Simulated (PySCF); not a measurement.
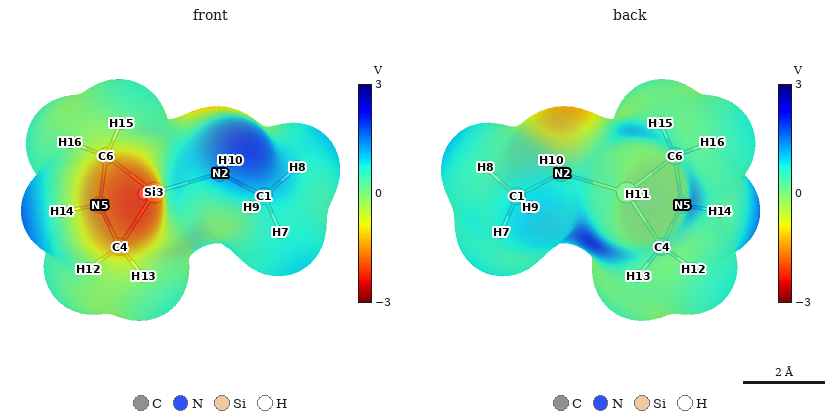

Figure 1: C$_{3}$H$_{10}$N$_{2}$Si (SMILES CN[SiH]1CNC1). The molecular electrostatic potential painted on the density surface at 0.004 e/bohr³, seen from the front and from behind; red is negative and blue positive.

Geometry: GFN2-xTB.

Level of theory: PBE0/pcSseg-1, SCF density, gas phase, non-relativistic in PySCF 2.14.0.

```xyz
16

C     2.4809   -0.6635   -0.7783
N     1.4583   -0.2912    0.1701
Si    0.0416    0.5791   -0.2421
C    -1.6281   -0.2577   -0.7121
N    -2.0595   -0.1635    0.6881
C    -1.1301    0.8236    1.2455
H     2.2663   -1.6144   -1.2765
H     3.4455   -0.7464   -0.2745
H     2.5498    0.1106   -1.5382
H     1.3956   -0.9497    0.9332
H     0.4526    1.7204   -1.0612
H    -2.2478    0.3220   -1.4067
H    -1.6443   -1.2977   -1.0478
H    -3.0381    0.0702    0.8069
H    -0.8059    0.5319    2.2458
H    -1.5445    1.8352    1.3134
```

Question: Describe the electrostatic potential map.

Answer: The most negative region (about −2.2 V) lies over N5, the most positive (about +2.0 V) over Si3 and H10. N5 is a likely acceptor of a hydrogen bond.

Question: What dipole moment does the calculation give?

Answer: Its dipole moment is 1.00 D.

Timing: the PBE0/pcSseg-1 NMR shielding run behind this (16 atoms in its input) took 44 s of wall time on one thread of Arm Neoverse N1, with a peak memory of 0.73 GiB. The host was shared with other jobs, which can slow a run.
